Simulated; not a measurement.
# Co(0001) / 3 layers graphene / Co(0001): current against voltage

How does Co(0001) / 3 layers graphene / Co(0001) conduct as the bias rises, and where does the voltage fall?

Calculated with an electronic-structure code; plane-wave DFT, PBE+D3(BJ), PAW files, collinear spin; relaxation of a short slab with its lowest layers held, in the first sound run; inputs show where later runs differ.

## Step 1: The structure

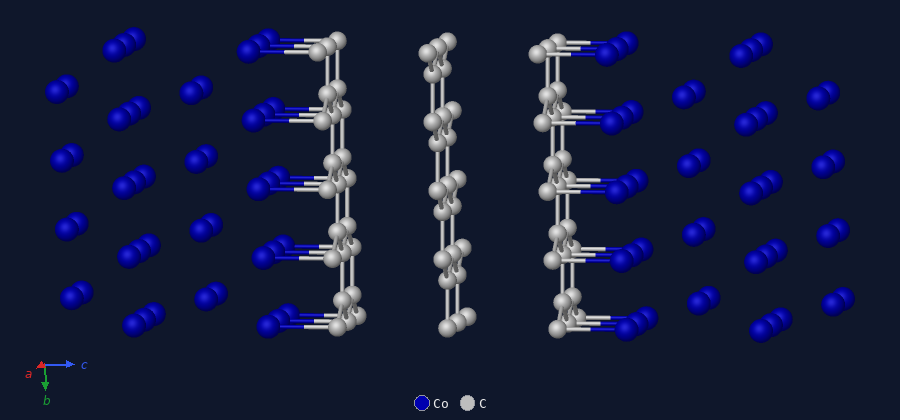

The starting structure, seen from the side, with the c axis across the page (cobalt blue, carbon light grey). 2×4×1 cells are drawn. Bonds to atoms that aren't drawn are left out. Some periodic images of atoms are drawn too.

The cell holds 14 atoms: 8 Co and 6 C. Cell: a = 2.505 Å, b = 2.505 Å, c = 38.168 Å, α = 90.0°, β = 90.0°, γ = 120.0°. It derives from C and Co. Vacuum lies along c.

## Step 2: Relaxing the junction's middle

The distances at the junction aren't known in advance. A short slab of four layers a side finds them cheaply; its lowest layers are held. D3(BJ) dispersion is added in case the barrier binds weakly; it also acts between the metal's atoms, where it tends to overbind.

The input, input.yaml:

```yaml
crystal:
  lattice:
    - [2.5054, 0.0, 0.0]
    - [-1.2527, 2.1697400466, 0.0]
    - [0.0, 0.0, 38.1679]
  atoms:
    - { symbol: Co, position: [0.3333333333, 0.6666666667, 0.1572001603], spin: 2.0 }
    - { symbol: Co, position: [0.0, 0.0, 0.210770045], spin: 2.0 }
    - { symbol: Co, position: [0.3333333333, 0.6666666667, 0.2643399296], spin: 2.0 }
    - { symbol: Co, position: [0.0, 0.0, 0.3179098143], spin: 2.0 }
    - { symbol: C, position: [0.0, 0.0, 0.3729298704] }
    - { symbol: C, position: [0.3333333333, 0.6666666667, 0.3729298704] }
    - { symbol: C, position: [0.0, 0.0, 0.4606999599] }
    - { symbol: C, position: [0.6666666667, 0.3333333333, 0.4606999599] }
    - { symbol: C, position: [0.0, 0.0, 0.5484700494] }
    - { symbol: C, position: [0.3333333333, 0.6666666667, 0.5484700494] }
    - { symbol: Co, position: [0.0, 0.0, 0.6034901056], spin: 2.0 }
    - { symbol: Co, position: [0.3333333333, 0.6666666667, 0.6570599902], spin: 2.0 }
    - { symbol: Co, position: [0.0, 0.0, 0.7106298748], spin: 2.0 }
    - { symbol: Co, position: [0.3333333333, 0.6666666667, 0.7641997595], spin: 2.0 }
magnetization:
  spin_polarized: true
kpoints:
  mp_grid: { grid: [12, 12, 1] }
hamiltonian:
  xc: pbe
  dispersion: d3bj
scf:
  occupations: { method: fermi_dirac, width: 0.1 }
relax:
  f_tol: 0.03
  max_steps: 80
  constraints: [{ sites: [0, 1] }]
output:
  write_potential: true
  write_density: true
  volumetric_format: npy
```

Run with:

```bash
$ dft run input.yaml --threads 4 --pin off --max-ram 15360MiB --backend cpu --events-out ev --progress --plain --runs-dir out
```

Numbers of over 12 decimals in the logs are rounded to 6 here.

Output:

```text
Warning: crystal.symmetry: narrowed to the stabiliser of the relax constraints — unitary ops 12 → 6; lowered at sites 0, 1, 12, 13 (the operations that carried what is held of a site onto what its image site leaves free; the constrained walk keeps no symmetry that its constraints do not admit)
Engine: dft, aarch64-unknown-linux-gnu
Pseudopotentials: kind: paw
Pseudopotential: Co, paw, valence charge 17, recommended cutoff 420 eV (normal), Co.paw
Pseudopotential: C, paw, valence charge 4, recommended cutoff 420 eV (normal), C.paw
Functional definition: PBE
  parameter kappa = 0.804
  parameter beta = 0.066725
  exchange = pbe_x(kappa = kappa, mu = beta*pi^2/3)
  correlation = pbe_c(beta = beta)
Crystal: 14 atoms, lattice volume = 207.483 Å³
Basis set: ecut = 420 eV, 4033 PW (Γ), exchange–correlation on 36×36×512 points (8 copies of the dense FFT grid, shifted against one another)
Bands: 106, of which v1, the nominal top of the filled ones, is band 80 counted from 1 (79 counted from 0)
Symmetry: 6 space group operations
k-points: 19 of 144 (time reversal used)
Non-local potential: Co, projectors of the file, l = 0: 3, l = 1: 2, l = 2: 3, l = 3: 1
Non-local potential: C, projectors of the file, l = 0: 2, l = 1: 2, l = 2: 1
PAW form: soft (Blöchl's): semilocal exchange-correlation on the pseudo side does not see the compensation charge
PAW one-centre angular grid: Co, 590 points (default); XC on 64 Gauss nodes
PAW one-centre angular grid: C, 110 points (default); XC on 64 Gauss nodes
Starting moments: Σ|m| = 16 μB on 8 of 14 sites
Initial wavefunctions: pseudopotential atomic-orbital guess
Functional: x = pbe(κ = 0.804, μ = 0.219515), c = pbe(β = 0.066725)
SCF iter   1: F=—  HF=-42514.187480 eV  |F-HF|=—  |Δ(HF+E_count)|=         —  Δρ=5.69e-2 (↑3.62e-2 ↓5.69e-2)  dr2=1.60e1  dr2_m=5.72e-1  M=14.668 μB ∫|m|=15.365 μB  β_m=0.30  ethr=3.10e-3  ⟨swp⟩=7.1  Hψ=16769  notcnv=0  defer=113
Mixer restart at iter 1: flushing history
preconditioner: auto → LDOS  [metal: Δε(μ)=0.085 eV  Ē_g=9.069 eV  σ=0.100 eV  W_gap=0.21  n_scr=30 (ndim 8)  ℏωp=25.3 eV  f_vac=0.308  D(μ)=7.85/eV (n_scr^D=30)]
spin=Collinear: LDOS preconditioning applied to the charge; magnetization (m = ρ↑ − ρ↓) channel mixes plain (no charge-response kernel on spin).
SCF iter   2: F=—  HF=-42511.452032 eV  |F-HF|=—  |Δ(HF+E_count)|=    2.74e0  Δρ=2.54e-2 (↑2.48e-2 ↓2.54e-2)  dr2=4.24e0  dr2_m=3.61e-1  M=14.574 μB ∫|m|=15.433 μB  β_m=0.38  ethr=3.10e-3  ⟨swp⟩=2.5  Hψ=7057  notcnv=0  defer=330
SCF iter   3: F=—  HF=-42513.831009 eV  |F-HF|=—  |Δ(HF+E_count)|=    2.38e0  Δρ=1.43e-2 (↑1.12e-2 ↓1.43e-2)  dr2=1.61e0  dr2_m=9.20e-2  M=14.251 μB ∫|m|=15.353 μB  β_m=0.46  ethr=2.65e-3  ⟨swp⟩=2.1  Hψ=6519  notcnv=0  defer=336
SCF iter   4: F=—  HF=-42515.142188 eV  |F-HF|=—  |Δ(HF+E_count)|=    1.31e0  Δρ=6.41e-3 (↑5.15e-3 ↓6.41e-3)  dr2=4.73e-1  dr2_m=3.42e-2  M=13.800 μB ∫|m|=15.183 μB  β_m=0.62  ethr=1.01e-3  ⟨swp⟩=2.5  Hψ=6943  notcnv=0  defer=355
SCF iter   5: F=—  HF=-42515.530516 eV  |F-HF|=—  |Δ(HF+E_count)|=   3.88e-1  Δρ=4.13e-3 (↑3.46e-3 ↓4.13e-3)  dr2=9.00e-2  dr2_m=2.41e-2  M=13.422 μB ∫|m|=14.976 μB  β_m=0.78  ethr=2.95e-4  ⟨swp⟩=2.0  Hψ=5921  notcnv=0  defer=357
SCF iter   6: F=—  HF=-42515.593958 eV  |F-HF|=—  |Δ(HF+E_count)|=         —  Δρ=4.58e-3 (↑4.58e-3 ↓3.48e-3)  dr2=7.42e-2  dr2_m=1.73e-2  M=13.138 μB ∫|m|=14.730 μB  β_m=0.78  ethr=5.62e-5  ⟨swp⟩=2.1  Hψ=7615  notcnv=0  defer=362
SCF iter   7: F=—  HF=-42515.586812 eV  |F-HF|=—  |Δ(HF+E_count)|=   7.15e-3  Δρ=2.61e-3 (↑2.61e-3 ↓2.05e-3)  dr2=5.19e-2  dr2_m=4.48e-4  M=13.092 μB ∫|m|=14.685 μB  β_m=0.62  ethr=4.64e-5  ⟨swp⟩=2.3  Hψ=7937  notcnv=0  defer=363
SCF iter   8: F=—  HF=-42515.578185 eV  |F-HF|=—  |Δ(HF+E_count)|=   8.63e-3  Δρ=5.92e-4 (↑5.92e-4 ↓3.81e-4)  dr2=4.92e-3  dr2_m=1.26e-4  M=13.101 μB ∫|m|=14.692 μB  β_m=0.60  ethr=3.24e-5  ⟨swp⟩=2.2  Hψ=6215  notcnv=0  defer=362
SCF iter   9: F=—  HF=-42515.577818 eV  |F-HF|=—  |Δ(HF+E_count)|=   3.67e-4  Δρ=3.05e-4 (↑3.05e-4 ↓2.02e-4)  dr2=5.20e-4  dr2_m=9.15e-5  M=13.107 μB ∫|m|=14.690 μB  β_m=0.54  ethr=3.07e-6  ⟨swp⟩=2.3  Hψ=5659  notcnv=0  defer=361
SCF iter  10: F=—  HF=-42515.577777 eV  |F-HF|=—  |Δ(HF+E_count)|=   4.12e-5  Δρ=2.22e-4 (↑1.68e-4 ↓2.22e-4)  dr2=1.21e-4  dr2_m=6.78e-5  M=13.106 μB ∫|m|=14.687 μB  β_m=0.77  ethr=3.25e-7  ⟨swp⟩=2.1  Hψ=5735  notcnv=0  defer=360
SCF iter  11: F=—  HF=-42515.577865 eV  |F-HF|=—  |Δ(HF+E_count)|=   8.77e-5  Δρ=1.19e-4 (↑1.09e-4 ↓1.19e-4)  dr2=1.35e-4  dr2_m=2.44e-6  M=13.103 μB ∫|m|=14.684 μB  β_m=0.63  ethr=7.54e-8  ⟨swp⟩=2.1  Hψ=6077  notcnv=0  defer=362
SCF iter  12: F=—  HF=-42515.577839 eV  |F-HF|=—  |Δ(HF+E_count)|=   2.54e-5  Δρ=4.12e-5 (↑4.12e-5 ↓2.97e-5)  dr2=4.41e-6  dr2_m=1.54e-6  M=13.102 μB ∫|m|=14.683 μB  β_m=0.71  ethr=7.54e-8  ⟨swp⟩=2.1  Hψ=5669  notcnv=0  defer=363
SCF iter  13: F=—  HF=-42515.577841 eV  |F-HF|=—  |Δ(HF+E_count)|=   1.55e-6  Δρ=6.58e-5 (↑3.55e-5 ↓6.58e-5)  dr2=2.79e-5  dr2_m=7.27e-7  M=13.103 μB ∫|m|=14.683 μB  β_m=0.55  ethr=2.75e-9  ⟨swp⟩=2.9  Hψ=8213  notcnv=0  defer=362
SCF iter  14: F=-42515.577837 eV  HF=-42515.577840 eV  |F-HF|=2.50e-6  |Δ(HF+E_count)|=   1.23e-6  Δρ=1.93e-5 (↑8.36e-6 ↓1.93e-5)  dr2=3.04e-6  dr2_m=1.28e-7  M=13.103 μB ∫|m|=14.683 μB  ethr=2.75e-9  ⟨swp⟩=9.4  Hψ=31290  notcnv=0
SCF 1 converged in 14 iterations: F = -42515.577837 eV  dr2 = 3.04e-6
  greatest PAW one-centre occupation: 1.002 electrons in one spin orbital (limit 2), on the Co atom at site 10 (counted from 0), in its partial waves of l = 1
relax step   1: F+E_penalty+E_count = -42515.57783710 eV  Δ(F+E_penalty+E_count) = +0.000e0 eV  max|allowed force component| = 6.872e-1 eV/Å  Δτ_max = 0.0000 Å  (14 SCF iters, dr2 threshold 2.25e-5 eV, accepted)
Initial density: handed on by an earlier stage of this run
Starting moments: Σ|m| = 16 μB on 8 of 14 sites; this step starts from the density that it was given
Initial wavefunctions: those handed on with the density
iter 1 solved again at ethr=2.69e-4 eV; its pass at ethr=3.10e-3 eV (dr2=4.30e-1 eV) is discarded
SCF iter   1: F=—  HF=-42515.716578 eV  |F-HF|=—  |Δ(HF+E_count)|=         —  Δρ=7.37e-3 (↑6.15e-3 ↓7.37e-3)  dr2=3.75e-1  dr2_m=3.70e-2  M=13.036 μB ∫|m|=14.596 μB  β_m=0.30  ethr=2.69e-4  ⟨swp⟩=1.6  Hψ=14752  notcnv=0  defer=340
preconditioner: auto → LDOS  [metal: Δε(μ)=0.030 eV  Ē_g=8.915 eV  σ=0.100 eV  W_gap=0.07  n_scr=30 (ndim 8)  ℏωp=25.3 eV  f_vac=0.350  D(μ)=7.99/eV (n_scr^D=32)]
spin=Collinear: LDOS preconditioning applied to the charge; magnetization (m = ρ↑ − ρ↓) channel mixes plain (no charge-response kernel on spin).
[...]
SCF iter   3: F=—  HF=-42515.726113 eV  |F-HF|=—  |Δ(HF+E_count)|=   1.31e-3  Δρ=1.35e-3 (↑1.35e-3 ↓1.22e-3)  dr2=1.39e-2  dr2_m=1.51e-3  M=12.938 μB ∫|m|=14.472 μB  β_m=0.46  ethr=3.83e-5  ⟨swp⟩=2.0  Hψ=5572  notcnv=0  defer=356
SCF iter   4: F=—  HF=-42515.726239 eV  |F-HF|=—  |Δ(HF+E_count)|=   1.26e-4  Δρ=6.28e-4 (↑5.74e-4 ↓6.28e-4)  dr2=4.97e-4  dr2_m=4.47e-4  M=12.939 μB ∫|m|=14.474 μB  β_m=0.50  ethr=8.69e-6  ⟨swp⟩=2.0  Hψ=5380  notcnv=0  defer=358
SCF iter   5: F=—  HF=-42515.726446 eV  |F-HF|=—  |Δ(HF+E_count)|=   2.07e-4  Δρ=3.11e-4 (↑3.11e-4 ↓2.66e-4)  dr2=4.36e-4  dr2_m=9.28e-5  M=12.938 μB ∫|m|=14.474 μB  β_m=0.54  ethr=3.10e-7  ⟨swp⟩=3.0  Hψ=8077  notcnv=0  defer=354
SCF iter   6: F=—  HF=-42515.726476 eV  |F-HF|=—  |Δ(HF+E_count)|=   3.08e-5  Δρ=1.20e-4 (↑1.20e-4 ↓1.11e-4)  dr2=4.56e-5  dr2_m=1.16e-5  M=12.938 μB ∫|m|=14.474 μB  β_m=0.50  ethr=2.72e-7  ⟨swp⟩=2.0  Hψ=5255  notcnv=0  defer=356
SCF iter   7: F=—  HF=-42515.726468 eV  |F-HF|=—  |Δ(HF+E_count)|=   8.84e-6  Δρ=3.82e-5 (↑3.82e-5 ↓2.64e-5)  dr2=1.69e-5  dr2_m=1.27e-6  M=12.938 μB ∫|m|=14.474 μB  β_m=0.49  ethr=2.85e-8  ⟨swp⟩=2.1  Hψ=7009  notcnv=0  defer=354
SCF iter   8: F=—  HF=-42515.726470 eV  |F-HF|=—  |Δ(HF+E_count)|=   1.96e-6  Δρ=1.65e-5 (↑1.65e-5 ↓1.27e-5)  dr2=7.41e-6  dr2_m=2.52e-7  M=12.938 μB ∫|m|=14.474 μB  β_m=0.47  ethr=1.06e-8  ⟨swp⟩=1.9  Hψ=4732  notcnv=0  defer=354
SCF iter   9: F=—  HF=-42515.726470 eV  |F-HF|=—  |Δ(HF+E_count)|=   1.15e-7  Δρ=7.23e-6 (↑7.23e-6 ↓6.16e-6)  dr2=3.05e-7  dr2_m=4.28e-8  M=12.938 μB ∫|m|=14.474 μB  β_m=0.48  ethr=4.63e-9  ⟨swp⟩=1.9  Hψ=4805  notcnv=0  defer=354
SCF iter  10: F=—  HF=-42515.726470 eV  |F-HF|=—  |Δ(HF+E_count)|=   2.10e-8  Δρ=3.76e-6 (↑2.15e-6 ↓3.76e-6)  dr2=3.21e-8  dr2_m=1.20e-8  M=12.938 μB ∫|m|=14.474 μB  β_m=0.67  ethr=1.91e-10  ⟨swp⟩=2.3  Hψ=6352  notcnv=0  defer=354
SCF iter  11: F=-42515.726470 eV  HF=-42515.726470 eV  |F-HF|=3.50e-8  |Δ(HF+E_count)|=   3.15e-8  Δρ=2.29e-6 (↑2.23e-6 ↓2.29e-6)  dr2=4.54e-8  dr2_m=9.22e-10  M=12.938 μB ∫|m|=14.474 μB  ethr=2.01e-11  ⟨swp⟩=7.8  Hψ=27351  notcnv=0
SCF 7 converged in 11 iterations: F = -42515.726470 eV  dr2 = 4.54e-8
relax step   7: F+E_penalty+E_count = -42515.72646975 eV  Δ(F+E_penalty+E_count) = -4.854e-4 eV  max|allowed force component| = 1.324e-2 eV/Å  Δτ_max = 0.0571 Å  (11 SCF iters, accepted)
NSCF: frozen V_eff on 19 k-points
the band table was solved once a step of the walk had ended and its energy, with any forces and stress, was formed, with the checks that follow a solve (21594 applications of the Hamiltonian). They found nothing against the state; the energy, forces and stress were not computed again (output.eigenvalues in the input reference)
WARN: The output density's exchange-correlation potential varies sharply where the density is thin. Do not read a vacuum level from v_tot or v_xc, or from such a field of the output density. On a cell that repeats whose density bears no net charge and no dipole along the vacuum's axis use v_es (v_loc + v_h of the components); under efield.dipole_correction with no amplitude use v_es + v_field, which holds any externa [...]
an SCF from antiferromagnetic starting moments (-2.00, -2.00, -2.00, -2.00, 0.00, 0.00, 0.00, 0.00, 0.00, 0.00, 2.00, 2.00, 2.00, 2.00 Bohr magnetons, atom by atom) was not made, so that it is not known whether that order lies lower: the deck asks for what bars it, or types moments that do (magnetization.spin_polarized, in the input reference, names some of the keys), or the run goes by scf.lower_state_search: light, the default, which as a rule tries one only behind a close that has lost an order of both signs, or on which an open d or half-filled 4f shell of a PAW file has lost a moment that was set nearer to Hund's than to what is left; [rest of the remark cut]
SCF converged after 11 iterations
Magnetization: 12.9384 μB (86.4692 up, 73.5308 down)
Absolute magnetization: 14.4786 μB (∫|ρ↑−ρ↓|, with the PAW one-centre terms)
Spin contamination: 0.2992 ħ² per cell (⟨S²⟩ above its minimum at these occupations)
Per-site moments (μB) at R_I (Å): [(1.802957, 1.033141), (1.740287, 1.019032), (1.675794, 0.994660), (1.528341, 0.863681), (-0.033048, 0.596734), (0.031631, 0.596734), (-0.00104722, 0.596679), (0.00026772, 0.596679), (-0.032923, 0.596730), (0.031679, 0.596730), (1.534842, 0.863665), (1.685182, 0.993698), (1.729472, 0.997449), (1.774982, 0.997449)]
Free energy (F): -42515.726470 eV
Harris-Foulkes:  -42515.726470 eV  (|F-HF|=3.50e-8)
Internal energy: -42515.472985 eV  (E = F + TS)
E sigma→0 (E₀):  -42515.599727 eV
Entropy (-TS):   -0.253485 eV (-18.106 meV/atom)
Fermi energy:    8.259872 eV
--- Per-component energies (eV) ---
  E_band       = -3414.948724
  E_kinetic    = 4170.024522
  E_local      = -271743.704687  (includes V_loc(G=0)·N_el)
  E_nonlocal   = 3805.241460
  E_hartree    = 133153.525170
  E_xc         = -1556.674653
  E_vxc        = -1993.700258  (∫ρ·V_xc dr)
  E_paw        = -12723.363917  (= ΣΔE_a)
  E_vpaw       = -3959.912030  (= ΣTr[D̂ρ^β])
  E_aug_tail   = 0.000639  (compensation charges beyond the density's cutoff)
  E_ewald      = 102383.197836
  E_disp       = -3.719354  (pairwise vdW)
  E_smearing   = -0.253485  (= −TS)
  E_closure    = -0.000000  (closes the sum)
  Σ components = -42515.726470   (vs F -42515.726470, Δ=0.00e0)
--- Forces (eV/Å), atoms counted from 1 ---
  atom   1  Co     0.00000000     0.00000000     0.57516921
  atom   2  Co    -0.00000000     0.00000000    -0.56963954
  atom   3  Co     0.00000000    -0.00000000     0.00603723
  atom   4  Co    -0.00000000    -0.00000000     0.00606919
  atom   5  C     -0.00000000    -0.00000000    -0.01324276
  atom   6  C      0.00000000     0.00000000    -0.00545889
  atom   7  C      0.00000000     0.00000000     0.00336654
  atom   8  C      0.00000000    -0.00000000    -0.00122102
  atom   9  C     -0.00000000    -0.00000000    -0.00072314
  atom  10  C      0.00000000     0.00000000     0.00704310
  atom  11  Co     0.00000000    -0.00000000     0.00089183
  atom  12  Co    -0.00000000    -0.00000000    -0.00302740
  atom  13  Co    -0.00000000     0.00000000    -0.00262771
  atom  14  Co     0.00000000     0.00000000    -0.00269494
  max |Σ_I F_I| component: 5.83e-5 eV/Å
--- Band table (eV; the first three rows and the last of 38) ---
  k-point 0 ↑: bands = [... 76 lower, 6.4054, 6.4054, 6.8001, 6.8001, 6.8196, 6.8196, 7.1698, 7.1698, ... 22 higher]
  k-point 1 ↑: bands = [... 76 lower, 6.3622, 6.3705, 6.6857, 6.7292, 6.7787, 6.7962, 6.9618, 6.9833, ... 22 higher]
  k-point 2 ↑: bands = [... 76 lower, 6.4064, 6.4166, 6.4520, 6.5028, 6.7535, 6.7604, 7.0392, 7.0466, ... 22 higher]
  k-point 18 ↓: bands = [... 76 lower, 8.8165, 8.9924, 9.0065, 9.0449, 9.1076, 9.2142, 9.2357, 9.2531, ... 22 higher]
--- Relaxed structure (7 steps of the walk, 7 accepted, 0 SCFs on fresh bases) ---
  F+E_penalty+E_count = -42515.72646975 eV   max|allowed force component| = 1.324e-2 eV/Å
  atoms:
    - { symbol: Co, position: [0.333333, 0.666667, 0.157200] }
    - { symbol: Co, position: [5.286776307661905e-18, -3.965082231150328e-17, 0.210770] }
    - { symbol: Co, position: [0.333333, 0.666667, 0.263238] }
    - { symbol: Co, position: [-2.7693197947454327e-18, -3.965082231150328e-17, 0.313785] }
    - { symbol: C, position: [-3.087949576149156e-18, -3.965082231150328e-17, 0.368642] }
    - { symbol: C, position: [0.333333, 0.666667, 0.368123] }
    - { symbol: C, position: [-5.3623665192268116e-18, -3.965082231150328e-17, 0.455247] }
    - { symbol: C, position: [0.666667, 0.333333, 0.455251] }
    - { symbol: C, position: [-7.315681958492587e-18, -3.965082231150328e-17, 0.542017] }
    - { symbol: C, position: [0.333333, 0.666667, 0.542517] }
    - { symbol: Co, position: [-7.636351299460466e-18, -3.965082231150329e-17, 0.596873] }
    - { symbol: Co, position: [0.333333, 0.666667, 0.647343] }
    - { symbol: Co, position: [-1.5022745234085618e-17, -3.965082231150329e-17, 0.700231] }
    - { symbol: Co, position: [0.333333, 0.666667, 0.750998] }
```

Elapsed: 4.6 min, on 4 threads of Arm Neoverse V1, shared host; peak memory 1.2 GiB; 17 min of CPU time.

Step by step:

| step | energy less that of the first step (eV) | largest force component (eV/Å) |
| --- | --- | --- |
| 1 | 0.0000 | 0.6872 |
| 2 | -0.1066 | 0.3680 |
| 3 | -0.1419 | 0.0931 |
| 4 | -0.1453 | 0.0430 |
| 5 | -0.1467 | 0.0226 |
| 6 | -0.1481 | 0.0275 |
| 7 | -0.1486 | 0.0132 |

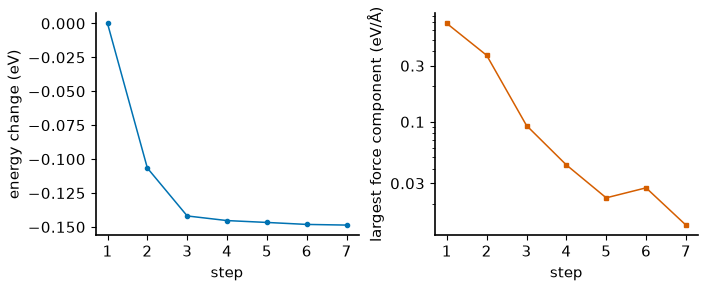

Energy and largest force along the relaxation.

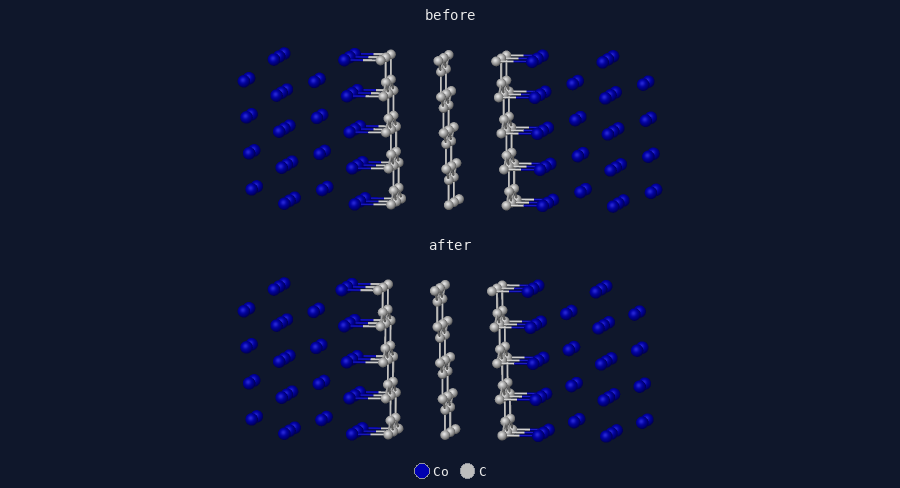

The structure before and after the relaxation, drawn at the same scale. Bonds to atoms that aren't drawn are left out.

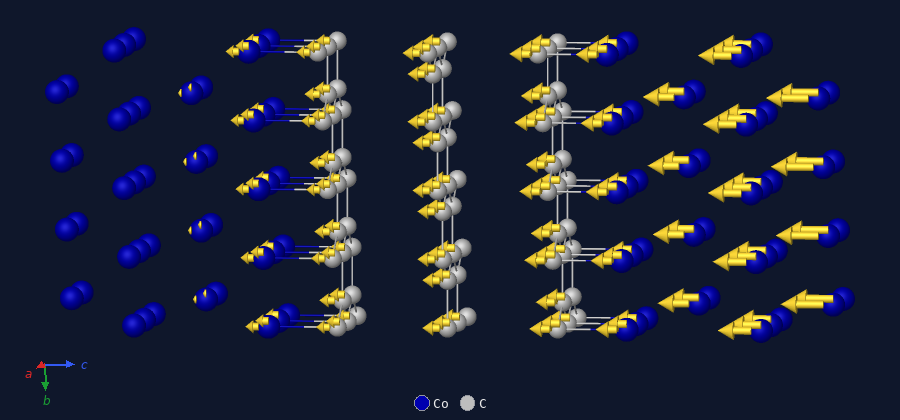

Displacements in the relaxation, exaggerated; the longest in the cell stands for 0.50 Å. Bonds to atoms that aren't drawn are left out. 2×4×1 cells are drawn. Some periodic images of atoms are drawn too.

The atoms that moved most (Å):

| atom | dx | dy | dz | length |
| --- | --- | --- | --- | --- |
| Co14 | 0.000 | 0.000 | -0.504 | 0.504 |
| Co13 | 0.000 | 0.000 | -0.397 | 0.397 |
| Co12 | 0.000 | 0.000 | -0.371 | 0.371 |
| Co11 | 0.000 | 0.000 | -0.253 | 0.253 |
| C9 | 0.000 | 0.000 | -0.246 | 0.246 |
| C10 | 0.000 | 0.000 | -0.227 | 0.227 |
| C7 | 0.000 | 0.000 | -0.208 | 0.208 |
| C8 | 0.000 | 0.000 | -0.208 | 0.208 |

Numbers from this step:

| Quantity | Value |
| --- | --- |
| free energy | -42515.7265 eV |
| energy at zero smearing | -42515.5997 eV |
| Fermi energy | 8.260 eV |
| magnetization | 12.94 μB |
| absolute magnetization | 14.48 μB |

The largest force component on a free atom ends at 0.013 eV/Å, under the tolerance of 0.03, after 7 steps.

(Part 1 of 3 ends here.)

[Logs are printed without paths, hosts, clocks, repeated set-up lines and the standing remarks that a program may print on its own settings, such as how far it seeks lower states.]

[Hosts, paths, dates, database ids (printed as entryN), source tags and the programs' standing remarks are cut or masked in the printed files.]
